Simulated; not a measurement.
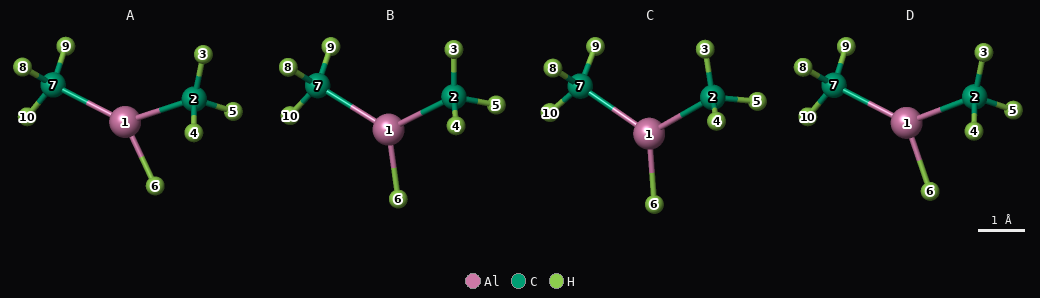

4 geometries from one relaxation of C₂H₇Al, in shuffled order. A ball-and-stick model, seen at a tilt.

The run was meant to prepare an end point of a later path (reaction) calculation, from a guessed geometry; whether the relaxed structure still is that end point isn't judged here.

Level of theory: RKS PBE0/6-31G*. Settings: no spin polarisation; force threshold 0.03 eV/Å; at most 50 steps.

Put them in the order of the run, from the start to the converged end.

Answer. A, D, B, C. They are steps 0, 1, 3, 6, at +56.2 kJ/mol, +27.8 kJ/mol, +3.92 kJ/mol relative to the last. The atom that moves furthest after the best rigid fit is H6 (0.74 Å). Largest moves by element: H 0.74 Å, Al 0.28 Å, C 0.18 Å. Among the contacts that change: Al1–H6 1.558 → 1.605 Å, Al1–C2 1.947 → 1.965 Å, Al1–C7 1.958 → 1.966 Å. Bond angles that change, for instance: C2–Al1–H6 84.2° → 118.2°, C2–Al1–C7 139.4° → 121.9°, H6–Al1–C7 136.4° → 119.8°. After 6 geometry steps the energy has fallen by 56.2 kJ/mol. Largest force component: 1.6 eV/Å at the start, 0.015 eV/Å at the end. Cost: 19 s on 1 thread of Arm Neoverse V1 (shared host), peak memory 0.12 GiB.
